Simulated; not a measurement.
# Band structure of GaN under strain

A single layer of GaN with a hexagonal cell, flat, a = 3.212 Å in the plane. Calculated with the PBE functional (a plane-wave cutoff of 420 eV and 12 × 12 × 1 k-points). Changes of the cell edges count from the unstrained cell. Each panel has its zero at its own valence-band top.

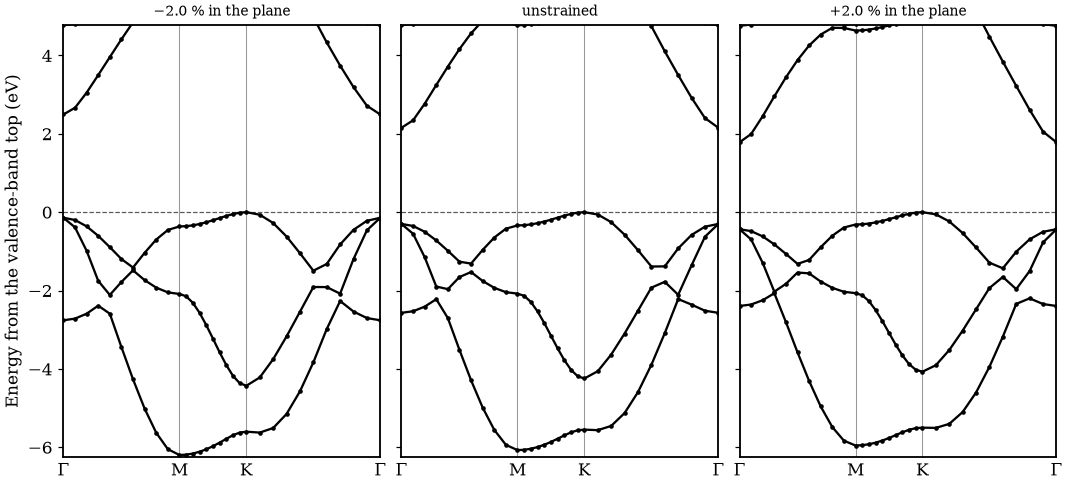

| cell | gap on the path (eV) | smallest vertical gap (eV) | valence top | conduction bottom |
| --- | --- | --- | --- | --- |
| −2.0 % in the plane | 2.49 | 2.64 | K | Γ |
| unstrained | 2.15 | 2.45 | K | Γ |
| +2.0 % in the plane | 1.78 | 2.22 | K | Γ |

The gap on this path is largest at −2.0 % in the plane, 2.49 eV, and smallest at +2.0 % in the plane, 1.78 eV. PBE as a rule gives too small a gap, so the measured one is probably larger.

What the underlying runs cost (SCF and bands, PBE, GaN, 2 atoms, k-mesh 12×12×1, cutoff 420 eV): 3 runs, 9.9 to 13 s each, on 16 threads of Arm Neoverse V2, shared host.
